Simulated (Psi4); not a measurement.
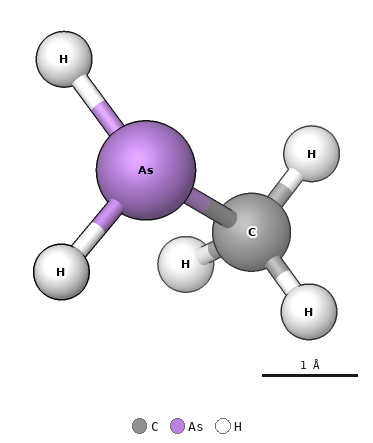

**Figure 1.** The structure (ball-and-stick view, seen at a tilt). Bond lengths as drawn: As–C 1.93 Å, As–H 1.51 Å and C–H 1.10 to 1.11 Å.

Frequency calculation, with input and output: CH₅As (charge +1)

System: CH₅As, charge +1, multiplicity 2.
Method: B3LYP/def2-SVP, UKS (Psi4 1.11).

The geometry was optimised with B3LYP/def2-SVP.

### Input (run.py)
```python
import numpy as np
from ase.calculators.psi4 import Psi4
from ase.io import read
from ase.vibrations import Vibrations

mol = read('ch5as.xyz')
calc = Psi4(atoms=mol, method='b3lyp', basis='def2-SVP', memory='1600MB', num_threads=1, charge=1, multiplicity=2, label='psi4-calc', reference='uks')
mol.calc = calc

vib = Vibrations(mol, delta=0.02)
vib.run()
vib.summary()
```

### File ch5as.xyz
```
7
CH5As
C     -0.013600    -0.814623    -0.230539
As     0.540134     0.865235     0.543845
H     -0.136284    -1.549826     0.577281
H      0.747870    -1.134845    -0.956128
H     -0.979010    -0.617222    -0.734213
H     -0.428643     1.380335     1.579220
H      0.754379     1.944416    -0.489101
```

Run on 1 thread of Intel Xeon (Sapphire Rapids), 64 GiB of memory available, shared host.

Launched with:
```bash
python run.py
```

### The program's output
```
gradient() will perform analytic gradient computation.

   => Loading Basis Set <=

    Name: DEF2-SVP
    Role: ORBITAL
    Keyword: BASIS

         ---------------------------------------------------------
                                   SCF
                              UKS Reference
                        1 Threads,   1525 MiB Core
         ---------------------------------------------------------

  ==> Geometry <==

    Molecular point group: c1
    Full point group: C1

    Geometry (in Angstrom), charge = 1, multiplicity = 2:

       Center              X                  Y                   Z               Mass
    ------------   -----------------  -----------------  -----------------  -----------------
         C           -0.451422653729    -1.413491157006    -0.643501215787    12.000000000000
         AS           0.102311346271     0.266366842994     0.130882784213    74.921594570000
         H           -0.574106653729    -2.148694157006     0.164318784213     1.007825032230
         H            0.310047346271    -1.733713157006    -1.369090215787     1.007825032230
         H           -1.416832653729    -1.216090157006    -1.147175215787     1.007825032230
         H           -0.866465653729     0.781466842994     1.166257784213     1.007825032230
         H            0.316556346271     1.345547842994    -0.882063215787     1.007825032230

  Running in c1 symmetry.

  Rotational constants: A =      2.36561  B =      0.30961  C =      0.29777 [cm^-1]
  Rotational constants: A =  70919.19074  B =   9281.85615  C =   8926.88029 [MHz]
  Nuclear repulsion =  111.396549662620330

  Charge       = 1
  Multiplicity = 2
  Electrons    = 43
  Nalpha       = 22
  Nbeta        = 21

  ==> Algorithm <==

  SCF Algorithm Type is DF.
  DIIS enabled.
  MOM disabled.
  Fractional occupation disabled.
  Guess Type is SAD.
  Energy threshold   = 1.00e-08
  Density threshold  = 1.00e-08
  Integral threshold = 1.00e-12

  ==> Primary Basis <==

  Basis Set: DEF2-SVP
    Blend: DEF2-SVP
    Number of shells: 33
    Number of basis functions: 71
    Number of Cartesian functions: 75
    Spherical Harmonics?: true
    Max angular momentum: 2

  ==> DFT Potential <==

   => LibXC <=

    Version 7.1.2

   => Composite Functional: B3LYP <=

    B3LYP Hyb-GGA Exchange-Correlation Functional

    Deriv               =              1
    GGA                 =           TRUE
    Meta                =          FALSE

    Exchange Hybrid     =           TRUE
    MP2 Hybrid          =          FALSE

   => Exchange Functionals <=

    0.0800   Slater exchange
    0.7200         Becke 88

   => Exact (HF) Exchange <=

    0.2000               HF

   => Correlation Functionals <=

    0.1900   Vosko, Wilk & Nusair (VWN5_RPA)
    0.8100   Lee, Yang & Parr

   => LibXC Density Thresholds  <==

    XC_HYB_GGA_XC_B3LYP:  1.00E-15

   => Molecular Quadrature <=

    Radial Scheme          =       TREUTLER
    Pruning Scheme         =           NONE
    Nuclear Scheme         =       TREUTLER

    Blocking Scheme        =         OCTREE
    BS radius alpha        =              1
    Pruning alpha          =              1
    Radial Points          =             75
    Spherical Points       =            302
    Total Points           =         151667
    Total Blocks           =           1201
    Max Points             =            256
    Max Functions          =             71
    Weights Tolerance      =       1.00E-15

   => Loading Basis Set <=

    Name: (DEF2-SVP AUX)
    Role: JKFIT
    Keyword: DF_BASIS_SCF

  ==> Integral Setup <==

  DFHelper Memory: AOs need 0.019 GiB; user supplied 0.861 GiB.
  SCF_SUBTYPE=INCORE selected. In-core MEM_DF algorithm will be used.
  Using in-core AOs.

  ==> MemDFJK: Density-Fitted J/K Matrices <==

    J tasked:                   Yes
    K tasked:                   Yes
    wK tasked:                   No
    Memory [MiB]:               881
    Algorithm:                 Core
    Schwarz Cutoff:           1E-12
    Mask sparsity (%):       0.1984
    Fitting Condition:        1E-10

   => Auxiliary Basis Set <=

  Basis Set: (DEF2-SVP AUX)
    Blend: DEF2-UNIVERSAL-JKFIT
    Number of shells: 115
    Number of basis functions: 431
    Number of Cartesian functions: 560
    Spherical Harmonics?: true
    Max angular momentum: 5

  Cached 100.0% of DFT collocation blocks in 0.257 [GiB].

  Minimum eigenvalue in the overlap matrix is 9.5011394167E-03.
  Reciprocal condition number of the overlap matrix is 1.8722248476E-03.
    Using symmetric orthogonalization.

  ==> Pre-Iterations <==

  SCF Guess: Superposition of Atomic Densities via on-the-fly atomic UHF (no occupation information).

   -------------------------
    Irrep   Nso     Nmo
   -------------------------
     A         71      71
   -------------------------
    Total      71      71
   -------------------------

  ==> Iterations <==

                           Total Energy        Delta E     RMS |[F,P]|

   @DF-UKS iter SAD: -2273.39389854786350   -2.27339e+03   0.00000e+00
   @DF-UKS iter   1: -2275.41526312867245   -2.02136e+00   3.13495e-02 DIIS/ADIIS
   @DF-UKS iter   2: -2275.13534064058786    2.79922e-01   3.92805e-02 DIIS/ADIIS
   @DF-UKS iter   3: -2276.38539529776199   -1.25005e+00   8.68458e-04 DIIS/ADIIS
   @DF-UKS iter   4: -2276.38608440160260   -6.89104e-04   3.18739e-04 DIIS/ADIIS
   @DF-UKS iter   5: -2276.38636811444940   -2.83713e-04   8.28864e-05 DIIS
   @DF-UKS iter   6: -2276.38638710545365   -1.89910e-05   1.67956e-05 DIIS
   @DF-UKS iter   7: -2276.38638814632668   -1.04087e-06   3.42973e-06 DIIS
   @DF-UKS iter   8: -2276.38638821351151   -6.71848e-08   1.03108e-06 DIIS
   @DF-UKS iter   9: -2276.38638822170969   -8.19819e-09   3.34904e-07 DIIS
   @DF-UKS iter  10: -2276.38638822249050   -7.80801e-10   9.20000e-08 DIIS
   @DF-UKS iter  11: -2276.38638822254370   -5.32054e-11   1.73417e-08 DIIS
   @DF-UKS iter  12: -2276.38638822254597   -2.27374e-12   4.80800e-09 DIIS
  Energy and wave function converged.

  ==> Post-Iterations <==

   Electrons on quadrature grid:
      Nalpha   =   21.9999987253 ; deviation = -1.275e-06
      Nbeta    =   21.0000023783 ; deviation = 2.378e-06
      Ntotal   =   43.0000011035 ; deviation = 1.104e-06

   @Spin Contamination Metric:   1.355916957E-03
   @S^2 Expected:                7.500000000E-01
   @S^2 Observed:                7.513559170E-01
   @S   Expected:                5.000000000E-01
   @S   Observed:                5.000000000E-01

    Orbital Energies [Eh]
    ---------------------

    Alpha Occupied:

       1A   -426.105538     2A    -54.115211     3A    -48.418802
       4A    -48.416161     5A    -48.415943     6A    -10.438955
       7A     -7.289742     8A     -5.353589     9A     -5.347186
      10A     -5.346649    11A     -1.940141    12A     -1.938814
      13A     -1.938572    14A     -1.934812    15A     -1.934230
      16A     -0.974964    17A     -0.857931    18A     -0.672573
      19A     -0.654696    20A     -0.620325    21A     -0.613954
      22A     -0.511904

    Alpha Virtual:

      23A     -0.211956    24A     -0.196203    25A     -0.189029
      26A     -0.100624    27A     -0.072492    28A     -0.067523
      29A      0.018108    30A      0.081290    31A      0.115075
      32A      0.121976    33A      0.125280    34A      0.173490
      35A      0.276353    36A      0.298524    37A      0.308358
      38A      0.330932    39A      0.347150    40A      0.354010
      41A      0.447672    42A      0.450544    43A      0.461981
      44A      0.581714    45A      0.636942    46A      0.671060
      47A      0.989580    48A      1.021959    49A      1.183415
      50A      1.286391    51A      1.311194    52A      1.314926
      53A      1.438220    54A      1.498483    55A      1.509737
      56A      1.562615    57A      1.665681    58A      1.735156
      59A      1.737203    60A      1.765217    61A      1.928093
      62A      2.175155    63A      2.184719    64A      2.456908
      65A      2.504293    66A      2.525679    67A      2.537321
      68A      2.625180    69A      2.649184    70A      2.690304
      71A      2.710942

    Beta Occupied:

       1A   -426.103674     2A    -54.114274     3A    -48.415496
       4A    -48.415476     5A    -48.415245     6A    -10.437933
       7A     -7.286814     8A     -5.346443     9A     -5.345866
      10A     -5.345375    11A     -1.934704    12A     -1.934613
      13A     -1.934144    14A     -1.933334    15A     -1.932900
      16A     -0.962288    17A     -0.839681    18A     -0.666753
      19A     -0.643128    20A     -0.615707    21A     -0.606190

    Beta Virtual:

      22A     -0.399179    23A     -0.200465    24A     -0.183884
      25A     -0.175314    26A     -0.096439    27A     -0.069388
      28A     -0.065589    29A      0.036860    30A      0.083786
      31A      0.123135    32A      0.137624    33A      0.146656
      34A      0.199648    35A      0.284053    36A      0.309422
      37A      0.314264    38A      0.352720    39A      0.358754
      40A      0.362491    41A      0.451583    42A      0.452618
      43A      0.465411    44A      0.589975    45A      0.648149
      46A      0.678912    47A      0.992475    48A      1.029101
      49A      1.190060    50A      1.288933    51A      1.318876
      52A      1.323100    53A      1.444103    54A      1.502075
      55A      1.512308    56A      1.567419    57A      1.672052
      58A      1.741067    59A      1.742865    60A      1.771083
      61A      1.932582    62A      2.176708    63A      2.189025
      64A      2.460596    65A      2.520220    66A      2.540372
      67A      2.552135    68A      2.627630    69A      2.654567
      70A      2.693732    71A      2.718891

    Final Occupation by Irrep:
              A
    DOCC [    21 ]
    SOCC [     1 ]
    NA   [    22 ]
    NB   [    21 ]

  @DF-UKS Final Energy: -2276.38638822254597

   => Energetics <=

    Nuclear Repulsion Energy =            111.3965496626203304
    One-Electron Energy =               -3377.5174558675153094
    Two-Electron Energy =                1062.2092373612160827
    DFT Exchange-Correlation Energy =     -72.4747193788669932
    Empirical Dispersion Energy =           0.0000000000000000
    VV10 Nonlocal Energy =                  0.0000000000000000
    Total Energy =                      -2276.3863882225459747

  UHF NO Occupations:
  HONO-2 :   20  A 1.9998989
  HONO-1 :   21  A 1.9995464
  HONO-0 :   22  A 1.0000000
  LUNO+0 :   23  A 0.0004536
  LUNO+1 :   24  A 0.0001011
  LUNO+2 :   25  A 0.0000573
  LUNO+3 :   26  A 0.0000490

Computation Completed

Properties will be evaluated at   0.000000,   0.000000,   0.000000 [a0]

Properties computed using the SCF density matrix

 Multipole Moments:

 ------------------------------------------------------------------------------------
     Multipole            Electronic (a.u.)      Nuclear  (a.u.)        Total (a.u.)
 ------------------------------------------------------------------------------------

 L = 1.  Multiply by 2.5417464519 to convert [e a0] to [Debye]
 Dipole X            :          2.6568065           -2.9537605           -0.2969540
 Dipole Y            :          4.8471874           -5.0310630           -0.1838756
 Dipole Z            :          2.8211706           -3.0417551           -0.2205845
 Magnitude           :                                                    0.4130974

 ------------------------------------------------------------------------------------

	total time  =          6 seconds =       0.10 minutes

         ------------------------------------------------------------
                                   SCF GRAD
         ------------------------------------------------------------

  ==> Geometry <==

    Molecular point group: c1
    Full point group: C1

    Geometry (in Angstrom), charge = 1, multiplicity = 2:

       Center              X                  Y                   Z               Mass
    ------------   -----------------  -----------------  -----------------  -----------------
         C           -0.451422653729    -1.413491157006    -0.643501215787    12.000000000000
         AS           0.102311346271     0.266366842994     0.130882784213    74.921594570000
         H           -0.574106653729    -2.148694157006     0.164318784213     1.007825032230
         H            0.310047346271    -1.733713157006    -1.369090215787     1.007825032230
         H           -1.416832653729    -1.216090157006    -1.147175215787     1.007825032230
         H           -0.866465653729     0.781466842994     1.166257784213     1.007825032230
         H            0.316556346271     1.345547842994    -0.882063215787     1.007825032230

  Nuclear repulsion =  111.396549662620330

  ==> Basis Set <==

  Basis Set: DEF2-SVP
    Blend: DEF2-SVP
    Number of shells: 33
    Number of basis functions: 71
    Number of Cartesian functions: 75
    Spherical Harmonics?: true
    Max angular momentum: 2

  ==> DFJKGrad: Density-Fitted SCF Gradients <==

    Gradient:                    1
    J tasked:                  Yes
    K tasked:                  Yes
    wK tasked:                  No
    Integrals threads:           1
    Memory [MiB]:             1144
    Schwarz Cutoff:          1E-12
    Fitting Condition:       1E-10

   => Auxiliary Basis Set <=

  Basis Set: (DEF2-SVP AUX)
    Blend: DEF2-UNIVERSAL-JKFIT
    Number of shells: 115
    Number of basis functions: 431
    Number of Cartesian functions: 560
    Spherical Harmonics?: true
    Max angular momentum: 5

  ==> DFT Potential <==

   => LibXC <=

    Version 7.1.2

   => Composite Functional: B3LYP <=

    B3LYP Hyb-GGA Exchange-Correlation Functional

    Deriv               =              1
    GGA                 =           TRUE
    Meta                =          FALSE

    Exchange Hybrid     =           TRUE
    MP2 Hybrid          =          FALSE

   => Exchange Functionals <=

    0.0800   Slater exchange
    0.7200         Becke 88

   => Exact (HF) Exchange <=

    0.2000               HF

   => Correlation Functionals <=

    0.1900   Vosko, Wilk & Nusair (VWN5_RPA)
    0.8100   Lee, Yang & Parr

   => LibXC Density Thresholds  <==

    XC_HYB_GGA_XC_B3LYP:  1.00E-15

   => Molecular Quadrature <=

    Radial Scheme          =       TREUTLER
    Pruning Scheme         =           NONE
    Nuclear Scheme         =       TREUTLER

    Blocking Scheme        =         OCTREE
    BS radius alpha        =              1
    Pruning alpha          =              1
    Radial Points          =             75
    Spherical Points       =            302
    Total Points           =         151667
    Total Blocks           =           1201
    Max Points             =            256
    Max Functions          =             71
    Weights Tolerance      =       1.00E-15

  -Total Gradient:
     Atom            X                  Y                   Z
    ------   -----------------  -----------------  -----------------
       1       -0.000139853413    -0.000430079322     0.000434413812
       2        0.001322341286     0.003124565102    -0.003817098987
       3       -0.000032415618     0.000247704013     0.000462511532
       4        0.000499320234     0.000468794192    -0.000219141645
       5       -0.000509197775     0.000380107977    -0.000215301830
       6       -0.000147389877    -0.000127540635    -0.000346497374
       7       -0.000988384190    -0.003661796335     0.003704702324

	total time  =          2 seconds =       0.03 minutes
```

### Standard output
```
---------------------
  #    meV     cm^-1
---------------------
  0    3.5i     28.0i
  1    2.7i     21.7i
  2    0.0       0.3
  3    0.1       0.7
  4    0.1       0.8
  5    5.2      42.2
  6   20.7     166.8
  7   65.3     526.7
  8   65.7     530.3
  9   73.0     589.0
 10  109.1     880.2
 11  116.0     935.3
 12  117.1     944.6
 13  157.2    1267.9
 14  171.1    1380.4
 15  175.1    1412.1
 16  280.9    2265.3
 17  286.5    2310.9
 18  373.5    3012.1
 19  389.2    3139.3
 20  395.0    3185.5
---------------------
Zero-point energy: 1.400 eV
```

### Summary

- outcome: converged
- total energy: −2276.386454 hartree
- basis functions: 71
- ⟨S²⟩: 0.751
- wall time: 5.2 min
- peak memory: 1.4 GiB
